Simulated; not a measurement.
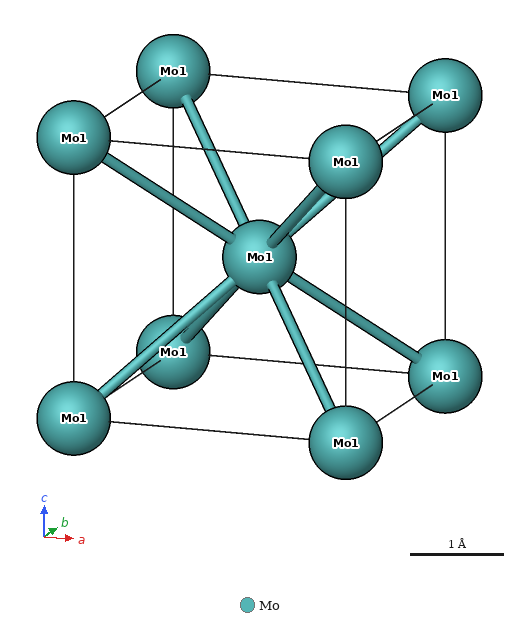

Fig. 1: The structure as given in the input (ball-and-stick view of the cell 2 times as large as that of the calculation, set on its symmetry axes, seen slightly off an axis; atoms are numbered from 1 in the order of the input). Near neighbours in the crystal (not all of them lie inside the picture): Mo has 8 Mo at 2.73 Å.

Run report: Mo, geometry relaxation (part 1 of 2)

Mo (Im-3m, 1 atom in the cell), computed with DFT, r2SCAN, PAW with the program's default frozen-core files, scalar-relativistic, no spin polarisation.

The structure was built on a prototype by a generator; it need not be a known phase. It belongs to a series of runs on one base structure; here: bulk cell relaxed. Figures and captions count atoms from 1; the log counts them from 0 in places.

Output:
```
Engine: dft, x86_64-unknown-linux-gnu
Pseudopotentials: kind: paw
Pseudopotential: Mo, paw, valence charge 14, recommended cutoff 500 eV (meta_gga), Mo.paw
Functional definition: r2SCAN
  parameter k0 = 0.174
  parameter k1 = 0.065
  parameter a1 = 4.9479
  exchange = r2scan_x(k0 = k0, k1 = k1, a1 = a1)
  correlation = r2scan_c
Crystal: 1 atoms, lattice volume = 15.580 Å³
Basis set: ecut = 500 eV, 381 PW (Γ), exchange–correlation on 80×80×80 points (64 copies of the dense FFT grid, shifted against one another)
Bands: 11, of which v1, the nominal top of the filled ones, is band 7 counted from 1 (6 counted from 0)
Symmetry: 48 space group operations
Space group: Im-3m (ITA 229), of the structure as read, at distance tolerance 2.5e-5 Å
k-points: 220 of 6859
Non-local potential: Mo, projectors of the file, l = 0: 3, l = 1: 2, l = 2: 2, l = 3: 1
PAW form: soft (Blöchl's): semilocal exchange-correlation on the pseudo side does not see the compensation charge
PAW frozen core: Mo, regenerated for the run's functional (the file was generated under x = pbe(κ = 0.804, μ = 0.2195149727645171), c = pbe(β = 0.06672455060314922))
PAW one-centre angular grid: Mo, 590 points (default); XC on 160 Gauss nodes
Initial density: superposition of atomic densities (neutral atoms: chi_scale 0, normalization atom), corrected by the library's trained network
Initial wavefunctions: pseudopotential atomic-orbital guess
Functional: x = r2scan, c = r2scan; τ floored in thin density (d = 2e-4 eV/Å³)
SCF iter   1: F=—  HF=-4967.603402 eV  |F-HF|=—  |Δ(HF+E_count)|=         —  Δρ=9.52e-3  dr2=1.10e-2  dr2_τ=2.00e-2  ethr=1.77e-3  ⟨swp⟩=5.1  Hψ=14888  notcnv=0
preconditioner: auto → none  [metal: Δε(μ)=0.009 eV  Ē_g=8.822 eV  σ=0.080 eV  W_gap=0.03  n_scr=0 (ndim 8)  ℏωp=23.0 eV  f_vac=0.000  D(μ)=0.54/eV (n_scr^D=0)]
SCF iter   2: F=—  HF=-4967.602893 eV  |F-HF|=—  |Δ(HF+E_count)|=   5.08e-4  Δρ=3.13e-3  dr2=2.80e-4  dr2_τ=4.54e-4  ethr=7.89e-5  ⟨swp⟩=2.9  Hψ=6262  notcnv=0  defer=1
SCF iter   3: F=—  HF=-4967.603135 eV  |F-HF|=—  |Δ(HF+E_count)|=   2.42e-4  Δρ=1.43e-3  dr2=5.80e-5  dr2_τ=1.49e-5  ethr=2.00e-6  ⟨swp⟩=1.1  Hψ=2496  notcnv=0  defer=1
SCF iter   4: F=—  HF=-4967.603200 eV  |F-HF|=—  |Δ(HF+E_count)|=   6.49e-5  Δρ=5.87e-5  dr2=2.10e-7  dr2_τ=4.27e-8  ethr=4.15e-7  ⟨swp⟩=3.0  Hψ=4067  notcnv=0  defer=1
iter 5 did not close the SCF: its close was put off for the readings that it lacked (scf_convergence_deferred on its scf_iter line)
SCF iter   5: F=-4967.603200 eV  HF=-4967.603200 eV  |F-HF|=2.96e-9  |Δ(HF+E_count)|=   3.99e-8  Δρ=8.49e-6  dr2=7.74e-9  dr2_τ=2.42e-9  ethr=1.50e-9  ⟨swp⟩=2.1  Hψ=3773  notcnv=0  defer=1
SCF iter   6: F=-4967.603200 eV  HF=-4967.603200 eV  |F-HF|=4.27e-11  |Δ(HF+E_count)|=  1.76e-10  Δρ=1.14e-6  dr2=1.24e-10  dr2_τ=8.19e-12  ethr=5.53e-11  ⟨swp⟩=4.8  Hψ=12390  notcnv=0
SCF 1 converged in 6 iterations: F = -4967.603200 eV  dr2 = 1.24e-10
  greatest PAW one-centre occupation: 0.997 electrons in one spin orbital (limit 2), on the Mo atom at site 0 (counted from 0), in its partial waves of l = 0
relax step   1: F+E_penalty+E_count = -4967.60320027 eV  Δ(F+E_penalty+E_count) = +0.000e0 eV  max|allowed force component| = 0.000e0 eV/Å  Δτ_max = 0.0000 Å  P = +1.009 GPa  Ω = 15.580 Å³  (6 SCF iters, dr2 threshold 1.00e-7 eV, accepted)
Crystal: 1 atoms, lattice volume = 15.753 Å³
Initial density: handed on by an earlier stage of this run
Initial wavefunctions: those handed on with the density
iter 1 solved again at ethr=7.80e-8 eV; its pass at ethr=3.10e-3 eV (dr2=1.09e-5 eV) is discarded
SCF iter   1: F=—  HF=-4967.599529 eV  |F-HF|=—  |Δ(HF+E_count)|=         —  Δρ=4.58e-4  dr2=1.21e-5  dr2_τ=2.22e-3  ethr=7.80e-8  ⟨swp⟩=3.2  Hψ=19097  notcnv=0
preconditioner: auto → none  [metal: Δε(μ)=0.017 eV  Ē_g=8.694 eV  σ=0.080 eV  W_gap=0.05  n_scr=0 (ndim 8)  ℏωp=22.9 eV  f_vac=0.000  D(μ)=0.56/eV (n_scr^D=0)]
SCF iter   2: F=—  HF=-4967.602568 eV  |F-HF|=—  |Δ(HF+E_count)|=   3.04e-3  Δρ=4.28e-4  dr2=1.02e-5  dr2_τ=2.99e-6  ethr=7.80e-8  ⟨swp⟩=2.6  Hψ=4262  notcnv=0
SCF iter   3: F=—  HF=-4967.602579 eV  |F-HF|=—  |Δ(HF+E_count)|=   1.10e-5  Δρ=1.70e-4  dr2=1.60e-6  dr2_τ=6.11e-7  ethr=7.25e-8  ⟨swp⟩=2.9  Hψ=3954  notcnv=0
SCF iter   4: F=—  HF=-4967.602582 eV  |F-HF|=—  |Δ(HF+E_count)|=   2.91e-6  Δρ=3.19e-5  dr2=1.17e-7  dr2_τ=4.10e-8  ethr=1.14e-8  ⟨swp⟩=2.0  Hψ=3710  notcnv=0
SCF iter   5: F=-4967.602582 eV  HF=-4967.602582 eV  |F-HF|=4.80e-9  |Δ(HF+E_count)|=   6.21e-8  Δρ=2.15e-5  dr2=4.32e-8  dr2_τ=5.93e-9  ethr=7.14e-10  ⟨swp⟩=7.0  Hψ=11872  notcnv=0
SCF 2 converged in 5 iterations: F = -4967.602582 eV  dr2 = 4.32e-8
relax step   2: F+E_penalty+E_count = -4967.60258203 eV  Δ(F+E_penalty+E_count) = +6.182e-4 eV  max|allowed force component| = 0.000e0 eV/Å  Δτ_max = 0.0000 Å  P = -1.969 GPa  Ω = 15.753 Å³  energy of the carried Pulay correction = -8.426e-5 eV  (5 SCF iters, dr2 threshold 1.00e-7 eV, rejected (line search))
Crystal: 1 atoms, lattice volume = 15.638 Å³
iter 1 solved again at ethr=3.10e-8 eV; its pass at ethr=3.10e-3 eV (dr2=4.35e-6 eV) is discarded
SCF iter   1: F=—  HF=-4967.602050 eV  |F-HF|=—  |Δ(HF+E_count)|=         —  Δρ=3.04e-4  dr2=4.64e-6  dr2_τ=9.70e-4  ethr=3.10e-8  ⟨swp⟩=3.2  Hψ=18801  notcnv=0
preconditioner: auto → none  [metal: Δε(μ)=0.035 eV  Ē_g=8.773 eV  σ=0.080 eV  W_gap=0.11  n_scr=0 (ndim 8)  ℏωp=23.0 eV  f_vac=0.000  D(μ)=0.56/eV (n_scr^D=0)]
SCF iter   2: F=—  HF=-4967.603348 eV  |F-HF|=—  |Δ(HF+E_count)|=   1.30e-3  Δρ=2.78e-4  dr2=4.02e-6  dr2_τ=1.13e-6  ethr=3.10e-8  ⟨swp⟩=2.8  Hψ=4378  notcnv=0
SCF iter   3: F=—  HF=-4967.603352 eV  |F-HF|=—  |Δ(HF+E_count)|=   4.39e-6  Δρ=9.07e-5  dr2=5.89e-7  dr2_τ=1.89e-7  ethr=2.87e-8  ⟨swp⟩=3.0  Hψ=4026  notcnv=0
SCF iter   4: F=—  HF=-4967.603353 eV  |F-HF|=—  |Δ(HF+E_count)|=   3.68e-7  Δρ=2.39e-5  dr2=4.17e-8  dr2_τ=1.20e-8  ethr=4.21e-9  ⟨swp⟩=2.0  Hψ=3756  notcnv=0
SCF iter   5: F=—  HF=-4967.603353 eV  |F-HF|=—  |Δ(HF+E_count)|=   5.42e-8  Δρ=6.83e-6  dr2=3.38e-9  dr2_τ=7.12e-10  ethr=2.98e-10  ⟨swp⟩=3.0  Hψ=4030  notcnv=0
SCF iter   6: F=—  HF=-4967.603353 eV  |F-HF|=—  |Δ(HF+E_count)|=   2.98e-9  Δρ=1.05e-6  dr2=5.52e-11  dr2_τ=1.30e-11  ethr=2.42e-11  ⟨swp⟩=3.0  Hψ=4057  notcnv=0
SCF iter   7: F=-4967.603353 eV  HF=-4967.603353 eV  |F-HF|=5.46e-12  |Δ(HF+E_count)|=  9.55e-11  Δρ=2.88e-7  dr2=5.00e-12  dr2_τ=1.05e-12  ethr=1.00e-12  ⟨swp⟩=5.7  Hψ=9632  notcnv=0
SCF 3 converged in 7 iterations: F = -4967.603353 eV  dr2 = 5.00e-12
relax step   3: F+E_penalty+E_count = -4967.60335263 eV  Δ(F+E_penalty+E_count) = -1.524e-4 eV  max|allowed force component| = 0.000e0 eV/Å  Δτ_max = 0.0000 Å  P = -0.011 GPa  Ω = 15.638 Å³  energy of the carried Pulay correction = -2.845e-5 eV  (7 SCF iters, accepted)
Initial wavefunctions: pseudopotential atomic-orbital guess (no wavefunctions were taken with the density)
iter 1 solved again at ethr=1.57e-8 eV; its pass at ethr=3.10e-3 eV (dr2=2.20e-6 eV) is discarded
SCF iter   1: F=—  HF=-4967.603382 eV  |F-HF|=—  |Δ(HF+E_count)|=         —  Δρ=1.17e-5  dr2=2.35e-9  dr2_τ=2.45e-8  ethr=1.57e-8  ⟨swp⟩=3.3  Hψ=22265  notcnv=0
preconditioner: auto → none  [metal: Δε(μ)=0.034 eV  Ē_g=8.767 eV  σ=0.080 eV  W_gap=0.11  n_scr=0 (ndim 8)  ℏωp=23.0 eV  f_vac=0.000  D(μ)=0.56/eV (n_scr^D=0)]
SCF iter   2: F=—  HF=-4967.603381 eV  |F-HF|=—  |Δ(HF+E_count)|=   8.26e-7  Δρ=5.64e-6  dr2=5.39e-10  dr2_τ=7.67e-10  ethr=1.68e-11  ⟨swp⟩=2.2  Hψ=3969  notcnv=0
SCF iter   3: F=—  HF=-4967.603381 eV  |F-HF|=—  |Δ(HF+E_count)|=  6.74e-10  Δρ=8.68e-7  dr2=7.03e-11  dr2_τ=2.27e-11  ethr=3.85e-12  ⟨swp⟩=3.0  Hψ=4137  notcnv=0
SCF iter   4: F=-4967.603381 eV  HF=-4967.603381 eV  |F-HF|=5.46e-12  |Δ(HF+E_count)|=  1.46e-11  Δρ=2.19e-7  dr2=3.14e-12  dr2_τ=6.50e-13  ethr=1.00e-12  ⟨swp⟩=3.7  Hψ=10402  notcnv=0
SCF 4 converged in 4 iterations: F = -4967.603381 eV  dr2 = 3.14e-12
relax step   4: F+E_penalty+E_count = -4967.60338128 eV  Δ(F+E_penalty+E_count) = -2.866e-5 eV  max|allowed force component| = 0.000e0 eV/Å  Δτ_max = 0.0000 Å  P = -0.011 GPa  Ω = 15.638 Å³  stress off target by 1.05e-2 GPa  SCF on the basis re-selected at this cell (its energy is not comparable with the rows above)  (4 SCF iters)
```

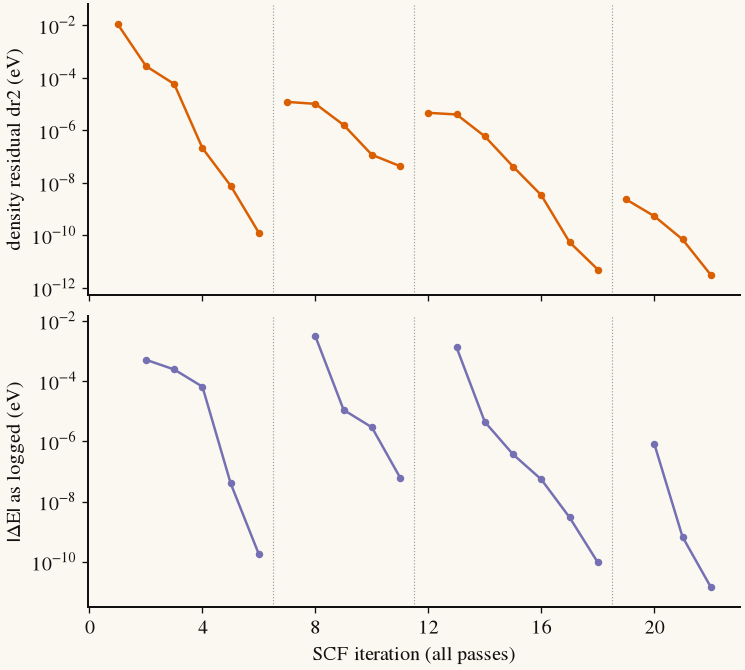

Fig. 2: Convergence of the self-consistent field: density residual dr2 and size of the energy change against the SCF iteration. The dotted lines part the SCF passes of the relaxation: geometry steps, rejected trials and re-solves on a re-selected basis. The passes take 6, 5, 7 and 4 iterations.

```
basis re-selected at this cell: Δ(F+E_penalty+E_count) = -2.866e-5 eV, ΔP = +0.001 GPa vs the last step (what re-selecting the basis moved, of the pressure what is left beyond the Pulay correction that the steps carried, after the strain that the cell walked since its last selection, with what the two solves' SCF thresholds leave and, on support functions, any second-order correction that the steps lacked; it is no measure of the basis error at this ecutwfc). This SCF's stress stands 1.05e-2 GPa from its target on what of the cell is left free (relax.cell.stress_tol is 5.00e-2 GPa) and its largest allowed force component is 0.00e0 eV/Å (relax.f_tol is 5.00e-3 eV/Å): within both
SCF converged after 4 iterations
Free energy (F): -4967.603381 eV
Harris-Foulkes:  -4967.603381 eV  (|F-HF|=5.46e-12)
Internal energy: -4967.591401 eV  (E = F + TS)
E sigma→0 (E₀):  -4967.597391 eV
Entropy (-TS):   -0.011980 eV (-11.980 meV/atom)
Fermi energy:    21.053593 eV
--- Per-component energies (eV) ---
  E_band       = -67.731680
  E_kinetic    = 439.890846
  E_local      = -781.471602  (includes V_loc(G=0)·N_el)
  E_nonlocal   = 142.161773
  E_hartree    = 257.740601
  E_xc         = -178.569517
  E_vxc        = -256.366606  (∫ρ·V_xc dr)
  E_paw        = -3217.144664  (= ΣΔE_a)
  E_vpaw       = -144.413934  (= ΣTr[D̂ρ^β])
  E_aug_tail   = 0.000003  (compensation charges beyond the density's cutoff)
  E_vtau       = 16.986589  (kinetic-family band-sum trace: ∫τ·v_τ [+ j·A + Jᵃ·Aᵃ] dr)
  E_ewald      = -1629.977637
  E_core_change = -0.221204  (= ΣΔE_core)
  E_smearing   = -0.011980  (= −TS)
  E_closure    = 0.000000  (closes the sum)
  Σ components = -4967.603381   (vs F -4967.603381, Δ=0.00e0)
--- Forces (eV/Å), atoms counted from 1 ---
  atom   1  Mo    -0.00000000     0.00000000    -0.00000000
  max |Σ_I F_I| component: 2.26e-32 eV/Å
--- Stress (GPa, compression-positive) ---
       -0.010536      -0.000000       0.000000
       -0.000000      -0.010536      -0.000000
       -0.000000      -0.000000      -0.010536
  P = ⅓ Tr σ = -0.0105 GPa (-0.105 kbar)
--- Band table (eV; the first three rows and the last of 220) ---
```

The run behind this took 11 s on 2 threads of Intel Xeon Platinum 8488C (Sapphire Rapids), with a peak memory of 0.42 GiB. Command: `dft run input.yaml --threads 2 --pin off --max-ram 4096MiB --backend cpu --events-out ev --progress --plain --runs-dir out`. The host was shared, so the time is rough. The program was a development build.
